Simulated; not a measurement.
# Se on Al(100): change of the work function

Wanted: Δφ(θ) for Se/Al(100), starting from the hollow site.

Main program and level: unnamed code; plane-wave DFT, PBE-D3(BJ), built-in PAW.

### 1. The structure

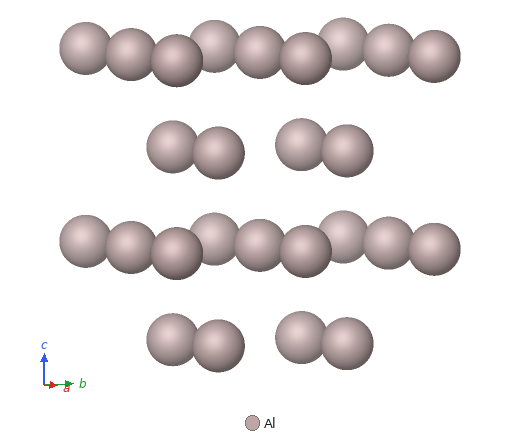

The cell as given, from the side, with the c axis up (aluminium light grey). 2×2×1 cells are drawn. Some periodic images of atoms are drawn too.

The cell holds 4 atoms: 4 Al. Its edges and angles: a = 2.864 Å, b = 2.864 Å, c = 24.075 Å, α = 90.0°, β = 90.0°, γ = 90.0°. Vacuum lies along c.

### 2. The clean slab

The bare slab comes first, as the zero from which every change is counted. The two lowest layers are held at bulk places and the upper ones relax. The dipole correction removes the false field that a one-sided slab makes across the periodic vacuum, so each face gets a flat vacuum level of its own.

input.yaml

```yaml
crystal:
  lattice:
    - [2.8637824638, 0.0, 0.0]
    - [0.0, 2.8637824638, 0.0]
    - [0.0, 0.0, 24.075]
  atoms:
    - { symbol: Al, position: [0.5, 0.5, 0.3738317757] }
    - { symbol: Al, position: [0.0, 0.0, 0.4579439252] }
    - { symbol: Al, position: [0.5, 0.5, 0.5420560748] }
    - { symbol: Al, position: [0.0, 0.0, 0.6261682243] }
kpoints:
  mp_grid: { grid: [10, 10, 1] }
hamiltonian:
  xc: pbe
  dispersion: d3bj
scf:
  occupations: { method: fermi_dirac, width: 0.1 }
  convergence: { dr2_threshold: 1.0e-08 }
efield:
  axis: 3
  dipole_correction: true
  ramp_position: 0.97
  ramp_width: 0.06
relax:
  f_tol: 0.02
  max_steps: 60
  constraints: [{ sites: [0, 1] }]
output:
  write_potential: true
  write_density: true
  volumetric_format: npy
```

On the command line:

```console
> dft run input.yaml --threads 4 --pin off --max-ram 6144MiB --backend cpu --events-out ev --progress --plain --runs-dir out
```

Numbers of over 12 decimals in the logs are rounded to 6 here.

The log of the run:

```text
Engine: dft, aarch64-unknown-linux-gnu
Pseudopotentials: kind: paw
Pseudopotential: Al, paw, valence charge 3, recommended cutoff 420 eV (normal), Al.paw
Functional definition: PBE
  parameter kappa = 0.804
  parameter beta = 0.066725
  exchange = pbe_x(kappa = kappa, mu = beta*pi^2/3)
  correlation = pbe_c(beta = beta)
Crystal: 4 atoms, lattice volume = 197.445 Å³
Basis set: ecut = 420 eV, 3877 PW (Γ), exchange–correlation on 40×40×324 points (8 copies of the dense FFT grid, shifted against one another)
Bands: 10, of which v1, the nominal top of the filled ones, is band 6 counted from 1 (5 counted from 0)
Symmetry: 8 space group operations
k-points: 21 of 100
Non-local potential: Al, projectors of the file, l = 0: 2, l = 1: 2, l = 2: 1
PAW form: soft (Blöchl's): semilocal exchange-correlation on the pseudo side does not see the compensation charge
PAW one-centre angular grid: Al, 110 points (default); XC on 64 Gauss nodes
Initial density: superposition of atomic densities (neutral atoms: chi_scale 0, normalization atom), corrected by the library's trained network
Initial wavefunctions: pseudopotential atomic-orbital guess
Functional: x = pbe(κ = 0.804, μ = 0.219515), c = pbe(β = 0.066725)
SCF iter   1: F=—  HF=-2149.981487 eV  |F-HF|=—  |Δ(HF+E_count)|=         —  Δρ=1.17e-3  dr2=6.88e-3  ethr=1.77e-3  p=0.000 e·Å  D=4.85e-14 V/Å  ΔV_dip=-0.00 eV  dr2_dipole=2.43e-11  V_vac-E_F(+/−)=4.18/4.18 eV  ⟨swp⟩=8.0  Hψ=1869  notcnv=0
efield: sawtooth ramp at fractional position 0.9700 (set: `efield.ramp_position`, or a place that a band, a saddle search or an elastic batch's reference lends), width 0.0600; the density the first Hamiltonian is built on has a dipole p = 0.000 e·Å; the dipole correction subtracts the counter field D = 4.85e-14 V/Å, which shifts the + side's vacuum level by -0.00 eV against the − side's; the planar-averaged density in the ramp window peaks in size at 7.4e-6 e/Å³
preconditioner: auto → LDOS  [metal: Δε(μ)=0.082 eV  Ē_g=6.208 eV  σ=0.100 eV  W_gap=0.20  n_scr=12 (ndim 8)  ℏωp=9.2 eV  f_vac=0.539  D(μ)=2.20/eV (n_scr^D=10)  β→1.0]
SCF iter   2: F=—  HF=-2149.980927 eV  |F-HF|=—  |Δ(HF+E_count)|=   5.60e-4  Δρ=3.01e-4  dr2=2.23e-4  ethr=5.73e-5  p=0.000 e·Å  D=1.54e-5 V/Å  ΔV_dip=-0.00 eV  dr2_dipole=4.74e-10  V_vac-E_F(+/−)=4.35/4.35 eV  ⟨swp⟩=2.4  Hψ=510  notcnv=0
SCF iter   3: F=—  HF=-2149.981119 eV  |F-HF|=—  |Δ(HF+E_count)|=   1.92e-4  Δρ=9.38e-5  dr2=6.22e-5  ethr=1.86e-6  p=0.000 e·Å  D=9.18e-7 V/Å  ΔV_dip=-0.00 eV  dr2_dipole=4.36e-13  V_vac-E_F(+/−)=4.35/4.35 eV  ⟨swp⟩=2.4  Hψ=387  notcnv=0
SCF iter   4: F=—  HF=-2149.981293 eV  |F-HF|=—  |Δ(HF+E_count)|=   1.74e-4  Δρ=2.94e-5  dr2=1.97e-6  ethr=5.18e-7  p=0.000 e·Å  D=1.50e-6 V/Å  ΔV_dip=-0.00 eV  dr2_dipole=3.61e-11  V_vac-E_F(+/−)=4.35/4.35 eV  ⟨swp⟩=2.6  Hψ=340  notcnv=0
SCF iter   5: F=—  HF=-2149.981296 eV  |F-HF|=—  |Δ(HF+E_count)|=   3.15e-6  Δρ=4.03e-6  dr2=7.98e-8  ethr=1.64e-8  p=0.000 e·Å  D=4.32e-7 V/Å  ΔV_dip=-0.00 eV  dr2_dipole=1.45e-12  V_vac-E_F(+/−)=4.35/4.35 eV  ⟨swp⟩=2.5  Hψ=386  notcnv=0
SCF iter   6: F=-2149.981296 eV  HF=-2149.981296 eV  |F-HF|=6.94e-9  |Δ(HF+E_count)|=   8.29e-8  Δρ=5.83e-7  dr2=2.88e-9  ethr=8.33e-11  p=-0.000 e·Å  D=-3.86e-8 V/Å  ΔV_dip=0.00 eV  dr2_dipole=1.35e-13  V_vac-E_F(+/−)=4.34/4.34 eV  ⟨swp⟩=10.0  Hψ=1476  notcnv=0
SCF 1 converged in 6 iterations: F = -2149.981296 eV  dr2 = 2.88e-9
  greatest PAW one-centre occupation: 0.476 electrons in one spin orbital (limit 2), on the Al atom at site 3 (counted from 0), in its partial waves of l = 0
relax step   1: F+E_penalty+E_count = -2149.98129624 eV  Δ(F+E_penalty+E_count) = +0.000e0 eV  max|allowed force component| = 8.636e-2 eV/Å  Δτ_max = 0.0000 Å  (6 SCF iters, accepted)
Initial density: handed on by an earlier stage of this run
Initial wavefunctions: those handed on with the density
iter 1 solved again at ethr=3.08e-4 eV; its pass at ethr=3.10e-3 eV (dr2=3.69e-2 eV) is discarded
SCF iter   1: F=—  HF=-2149.989008 eV  |F-HF|=—  |Δ(HF+E_count)|=         —  Δρ=1.45e-3  dr2=3.67e-2  ethr=3.08e-4  p=-0.000 e·Å  D=-4.46e-8 V/Å  ΔV_dip=0.00 eV  dr2_dipole=4.74e-3  V_vac-E_F(+/−)=4.34/4.34 eV  ⟨swp⟩=1.9  Hψ=1422  notcnv=0
efield: sawtooth ramp at fractional position 0.9700 (set: `efield.ramp_position`, or a place that a band, a saddle search or an elastic batch's reference lends), width 0.0600; the density the first Hamiltonian is built on has a dipole p = -0.000 e·Å; the dipole correction subtracts the counter field D = -4.46e-8 V/Å, which shifts the + side's vacuum level by +0.00 eV against the − side's; the planar-averaged density in the ramp window peaks in size at 9.2e-8 e/Å³
preconditioner: auto → LDOS  [metal: Δε(μ)=0.164 eV  Ē_g=6.145 eV  σ=0.100 eV  W_gap=0.37  n_scr=12 (ndim 8)  ℏωp=9.2 eV  f_vac=0.532  D(μ)=2.16/eV (n_scr^D=10)  β→1.0]
SCF iter   2: F=—  HF=-2149.985121 eV  |F-HF|=—  |Δ(HF+E_count)|=   3.89e-3  Δρ=4.36e-4  dr2=4.18e-3  ethr=3.06e-4  p=0.000 e·Å  D=1.83e-4 V/Å  ΔV_dip=-0.00 eV  dr2_dipole=1.06e-3  V_vac-E_F(+/−)=4.34/4.34 eV  ⟨swp⟩=1.7  Hψ=251  notcnv=0
SCF iter   3: F=—  HF=-2149.985087 eV  |F-HF|=—  |Δ(HF+E_count)|=   3.38e-5  Δρ=1.10e-4  dr2=4.81e-5  ethr=3.48e-5  p=0.000 e·Å  D=4.15e-4 V/Å  ΔV_dip=-0.01 eV  dr2_dipole=8.04e-6  V_vac-E_F(+/−)=4.32/4.33 eV  ⟨swp⟩=2.0  Hψ=296  notcnv=0
SCF iter   4: F=—  HF=-2149.985339 eV  |F-HF|=—  |Δ(HF+E_count)|=   2.52e-4  Δρ=4.09e-5  dr2=2.36e-5  ethr=4.01e-7  p=0.000 e·Å  D=3.60e-4 V/Å  ΔV_dip=-0.01 eV  dr2_dipole=4.43e-7  V_vac-E_F(+/−)=4.32/4.33 eV  ⟨swp⟩=2.2  Hψ=373  notcnv=0
SCF iter   5: F=—  HF=-2149.985336 eV  |F-HF|=—  |Δ(HF+E_count)|=   2.97e-6  Δρ=1.57e-5  dr2=2.95e-6  ethr=1.97e-7  p=0.000 e·Å  D=4.52e-4 V/Å  ΔV_dip=-0.01 eV  dr2_dipole=3.25e-7  V_vac-E_F(+/−)=4.32/4.33 eV  ⟨swp⟩=2.0  Hψ=286  notcnv=0
SCF iter   6: F=—  HF=-2149.985336 eV  |F-HF|=—  |Δ(HF+E_count)|=   1.01e-7  Δρ=3.63e-6  dr2=1.51e-7  ethr=2.46e-8  p=0.000 e·Å  D=4.45e-4 V/Å  ΔV_dip=-0.01 eV  dr2_dipole=3.71e-8  V_vac-E_F(+/−)=4.32/4.33 eV  ⟨swp⟩=2.0  Hψ=259  notcnv=0
SCF iter   7: F=—  HF=-2149.985336 eV  |F-HF|=—  |Δ(HF+E_count)|=   3.76e-8  Δρ=1.34e-6  dr2=1.92e-8  ethr=1.26e-9  p=0.000 e·Å  D=4.48e-4 V/Å  ΔV_dip=-0.01 eV  dr2_dipole=1.60e-9  V_vac-E_F(+/−)=4.32/4.33 eV  ⟨swp⟩=2.0  Hψ=291  notcnv=0
SCF iter   8: F=-2149.985336 eV  HF=-2149.985336 eV  |F-HF|=1.79e-9  |Δ(HF+E_count)|=   2.18e-9  Δρ=2.27e-7  dr2=3.52e-10  ethr=8.33e-11  p=0.000 e·Å  D=4.49e-4 V/Å  ΔV_dip=-0.01 eV  dr2_dipole=1.95e-11  V_vac-E_F(+/−)=4.32/4.33 eV  ⟨swp⟩=9.0  Hψ=1360  notcnv=0
SCF 2 converged in 8 iterations: F = -2149.985336 eV  dr2 = 3.52e-10
  greatest PAW one-centre occupation: 0.477 electrons in one spin orbital (limit 2), on the Al atom at site 3 (counted from 0), in its partial waves of l = 0
relax step   2: F+E_penalty+E_count = -2149.98533614 eV  Δ(F+E_penalty+E_count) = -4.040e-3 eV  max|allowed force component| = 3.616e-2 eV/Å  Δτ_max = 0.1078 Å  (8 SCF iters, accepted)
SCF iter   1: F=—  HF=-2149.986526 eV  |F-HF|=—  |Δ(HF+E_count)|=         —  Δρ=4.73e-4  dr2=3.81e-3  ethr=3.58e-4  p=0.000 e·Å  D=4.49e-4 V/Å  ΔV_dip=-0.01 eV  dr2_dipole=6.21e-4  V_vac-E_F(+/−)=4.32/4.33 eV  ⟨swp⟩=2.3  Hψ=761  notcnv=0
efield: sawtooth ramp at fractional position 0.9700 (set: `efield.ramp_position`, or a place that a band, a saddle search or an elastic batch's reference lends), width 0.0600; the density the first Hamiltonian is built on has a dipole p = 0.000 e·Å; the dipole correction subtracts the counter field D = 4.49e-4 V/Å, which shifts the + side's vacuum level by -0.01 eV against the − side's; the planar-averaged density in the ramp window peaks in size at 1.8e-7 e/Å³
preconditioner: auto → LDOS  [metal: Δε(μ)=0.010 eV  Ē_g=6.173 eV  σ=0.100 eV  W_gap=0.03  n_scr=12 (ndim 8)  ℏωp=9.2 eV  f_vac=0.536  D(μ)=2.18/eV (n_scr^D=10)  β→1.0]
SCF iter   2: F=—  HF=-2149.986062 eV  |F-HF|=—  |Δ(HF+E_count)|=   4.64e-4  Δρ=1.34e-4  dr2=3.09e-4  ethr=3.17e-5  p=0.000 e·Å  D=4.54e-4 V/Å  ΔV_dip=-0.01 eV  dr2_dipole=6.51e-5  V_vac-E_F(+/−)=4.32/4.34 eV  ⟨swp⟩=2.2  Hψ=459  notcnv=0
SCF iter   3: F=—  HF=-2149.986049 eV  |F-HF|=—  |Δ(HF+E_count)|=   1.30e-5  Δρ=3.89e-5  dr2=1.04e-5  ethr=2.58e-6  p=0.000 e·Å  D=2.63e-4 V/Å  ΔV_dip=-0.01 eV  dr2_dipole=9.55e-7  V_vac-E_F(+/−)=4.33/4.34 eV  ⟨swp⟩=1.8  Hψ=296  notcnv=0
SCF iter   4: F=—  HF=-2149.986278 eV  |F-HF|=—  |Δ(HF+E_count)|=   2.29e-4  Δρ=7.16e-6  dr2=4.77e-7  ethr=8.71e-8  p=0.000 e·Å  D=3.17e-4 V/Å  ΔV_dip=-0.01 eV  dr2_dipole=1.11e-8  V_vac-E_F(+/−)=4.33/4.34 eV  ⟨swp⟩=2.5  Hψ=354  notcnv=0
SCF iter   5: F=—  HF=-2149.986277 eV  |F-HF|=—  |Δ(HF+E_count)|=   1.15e-6  Δρ=1.63e-6  dr2=2.70e-8  ethr=3.97e-9  p=0.000 e·Å  D=3.11e-4 V/Å  ΔV_dip=-0.01 eV  dr2_dipole=4.34e-9  V_vac-E_F(+/−)=4.33/4.34 eV  ⟨swp⟩=2.5  Hψ=346  notcnv=0
SCF iter   6: F=-2149.986277 eV  HF=-2149.986277 eV  |F-HF|=3.61e-9  |Δ(HF+E_count)|=   1.55e-8  Δρ=3.95e-7  dr2=1.09e-9  ethr=8.33e-11  p=0.000 e·Å  D=3.09e-4 V/Å  ΔV_dip=-0.01 eV  dr2_dipole=3.15e-11  V_vac-E_F(+/−)=4.33/4.34 eV  ⟨swp⟩=9.1  Hψ=1362  notcnv=0
SCF 3 converged in 6 iterations: F = -2149.986277 eV  dr2 = 1.09e-9
relax step   3: F+E_penalty+E_count = -2149.98627709 eV  Δ(F+E_penalty+E_count) = -9.410e-4 eV  max|allowed force component| = 6.455e-3 eV/Å  Δτ_max = 0.0363 Å  (6 SCF iters, accepted)
NSCF: frozen V_eff on 21 k-points
the search or the solves at the SCF's close seem to have found levels that the self-consistency loop had missed (the run counts 1). By its estimate they hold under 1e-12 electrons; where the run keeps them, the occupations were computed again with them
WARN: The output density's exchange-correlation potential varies sharply where the density is thin. Do not read a vacuum level from v_tot or v_xc, or from such a field of the output density. On a cell that repeats whose density bears no net charge and no dipole along the vacuum's axis use v_es (v_loc + v_h of the components); under efield.dipole_correction with no amplitude use v_es + v_field, which holds any externa [...]
SCF converged after 6 iterations
Free energy (F): -2149.986277 eV
Harris-Foulkes:  -2149.986277 eV  (|F-HF|=3.61e-9)
Internal energy: -2149.915924 eV  (E = F + TS)
E sigma→0 (E₀):  -2149.951101 eV
Entropy (-TS):   -0.070353 eV (-17.588 meV/atom)
Fermi energy:    -0.164806 eV
Dipole field:    D = 0.000317 V/Å  (p = 0.000345 e·Å, saw-weighted, corrected)
Work function:   Φ+ = 4.3286 eV   Φ− = 4.3362 eV
Levels:          The Fermi level and band energies are counted from a zero that moves with the ramp; work functions are not
--- Per-component energies (eV) ---
  E_band       = -50.390255
  E_kinetic    = 85.347508
  E_local      = -2729.842386  (includes V_loc(G=0)·N_el)
  E_nonlocal   = 41.889543
  E_hartree    = 1339.073583
  E_xc         = -155.706452
  E_vxc        = -111.483236  (∫ρ·V_xc dr)
  E_paw        = -1869.089918  (= ΣΔE_a)
  E_vpaw       = -14.448356  (= ΣTr[D̂ρ^β])
  E_aug_tail   = -0.000009  (compensation charges beyond the density's cutoff)
  E_efield     = 0.000000  (sawtooth field / dipole correction)
  E_vefield    = -0.000111  (∫n·V_field dr)
  E_ewald      = 1139.361321
  E_disp       = -0.949113  (pairwise vdW)
  E_smearing   = -0.070353  (= −TS)
  E_closure    = -0.000000  (closes the sum)
  Σ components = -2149.986277   (vs F -2149.986277, Δ=0.00e0)
--- Forces (eV/Å), atoms counted from 1 ---
  atom   1  Al    -0.00000000     0.00000000    -0.08383995
  atom   2  Al     0.00000000     0.00000000     0.07377988
  atom   3  Al    -0.00000000     0.00000000     0.00645466
  atom   4  Al    -0.00000000     0.00000000     0.00360391
  max |Σ_I F_I| component: 1.50e-6 eV/Å
--- Band table (eV; the first three rows and the last of 21) ---
  k-point 0: bands = ["-10.7238", "-9.3770", "-7.2350", "-4.4676", "-2.1451", "1.2367", "3.2702", "4.1360", "4.3839", "5.5600"]
  k-point 1: bands = ["-10.5440", "-9.1986", "-7.0585", "-4.2919", "-1.9779", "1.3978", "3.0798", "3.4423", "4.2926", "4.3179"]
  k-point 2: bands = ["-10.0059", "-8.6647", "-6.5302", "-3.7672", "-1.4787", "0.3203", "1.6005", "1.9432", "3.6665", "3.9917"]
  k-point 20: bands = ["-2.5786", "-2.5786", "-1.3398", "-1.3398", "-1.2707", "-1.2470", "0.1230", "0.1447", "0.6771", "0.6771"]
--- Relaxed structure (3 steps of the walk, 3 accepted, 0 SCFs on fresh bases) ---
  F+E_penalty+E_count = -2149.98627709 eV   max|allowed force component| = 6.455e-3 eV/Å
  atoms:
    - { symbol: Al, position: [0.5, 0.5, 0.373832] }
    - { symbol: Al, position: [0.0, 0.0, 0.457944] }
    - { symbol: Al, position: [0.5, 0.5, 0.543951] }
    - { symbol: Al, position: [0, 0.0, 0.629138] }
```

The job ended after 8.8 s (4 threads of Arm Neoverse N1, shared host; peak memory 0.38 GiB).

Step by step:

```tsv
step	energy less that of the first step (eV)	largest force component (eV/Å)
1	0.0000	0.0864
2	-0.0040	0.0362
3	-0.0050	0.0065
```

Forces are held to the 8 operations that the run works with; a distortion that breaks them can't arise in this run.

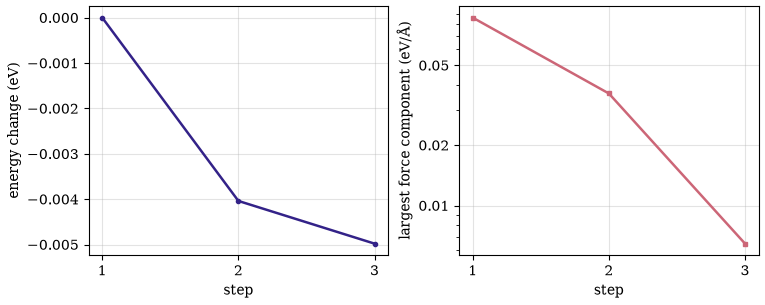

Energy and largest force along the relaxation.

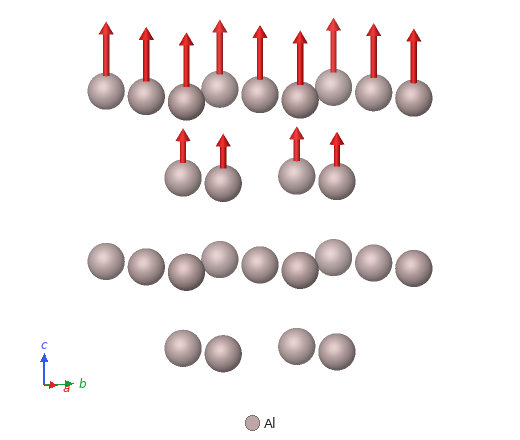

Displacements in the relaxation, exaggerated; the longest in the cell stands for 0.07 Å. 2×2×1 cells are drawn. Some periodic images of atoms are drawn too.

The atoms that moved most (Å):

```tsv
atom	dx	dy	dz	length
Al4	0.000	0.000	0.072	0.072
Al3	0.000	0.000	0.046	0.046
```

The relaxed structure:

```xyz
4
Lattice="2.8638 0.0000 0.0000 0.0000 2.8638 0.0000 0.0000 0.0000 24.0750" Properties=species:S:1:pos:R:3
Al    1.4319    1.4319    9.0000
Al    0.0000    0.0000   11.0250
Al    1.4319    1.4319   13.0956
Al    0.0000    0.0000   15.1465
```

Numbers from this step:

* energy at zero smearing: -2149.9511 eV
* work function, upper face: 4.329 eV
* dipole along the normal: 3.45e-4 e·Å

Running mean over 2.025 Å of the planar mean; the ramp of the sawtooth is left out. Electron's electrostatic potential energy less the Fermi level against z:

```tsv
z (Å)	electron's electrostatic potential energy less the Fermi level (eV)
4	4.34
6	4.27
8	-0.458
10	-4.57
12	-4.48
14	-4.47
16	-1.16
18	4.23
20	4.33
```

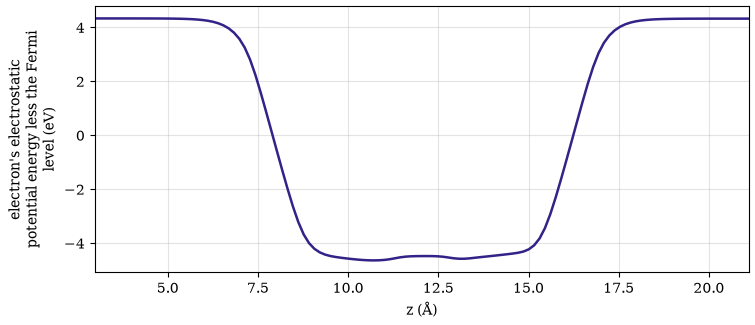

Electron's electrostatic potential energy less the Fermi level against z.

The relaxation took 3 steps and lowered the energy by 0.0050 eV; the largest force on the free atoms ends at 0.0065 eV/Å.

The work function of the upper face is 4.33 eV.

(Continued in part 2 of 6.)

[Logs are printed without paths, hosts, clocks, repeated set-up lines and the standing remarks that a program may print on its own settings, such as how far it seeks lower states.]

[Hosts, paths, dates, database ids (printed as entryN), source tags and the programs' standing remarks are cut or masked in the printed files.]

[Maps of the electrostatic potential energy from the program leave out the sawtooth potential of an applied field or a dipole correction, so their vacuum need not be flat; planar profiles and work functions include it.]
